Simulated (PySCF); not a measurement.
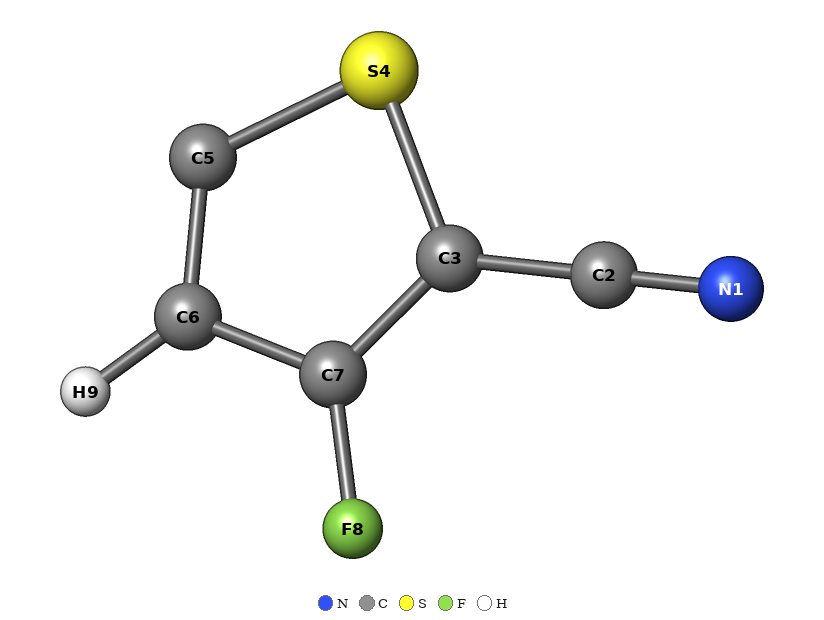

Charge 0, doublet. The geometry was computed by an optimisation with GFN2-xTB. No frequency run is at hand to confirm it as a minimum. Properties computed with UKS B3LYP, pcH-1 on C F H N S, non-relativistic (PySCF 2.14.0).

Give the isotropic hyperfine couplings (Fermi-contact term alone) of N1, C2, C3, S4, C5, C6, C7, F8, H9.

| atom | isotope | a_iso (MHz) |
| --- | --- | --- |
| N1 | 14N | 0.1 |
| C2 | 13C | 10.5 |
| C3 | 13C | 28.7 |
| S4 | 33S | 58.0 |
| C5 | 13C | 546.4 |
| C6 | 13C | 25.9 |
| C7 | 13C | 78.1 |
| F8 | 19F | 18.9 |
| H9 | 1H | 41.5 |

Timing: the PySCF run behind this (9 atoms in its input) took 41 s of wall time on one thread of Arm Neoverse V2, with a peak memory of 0.76 GiB. The host was shared, so the time is rough.
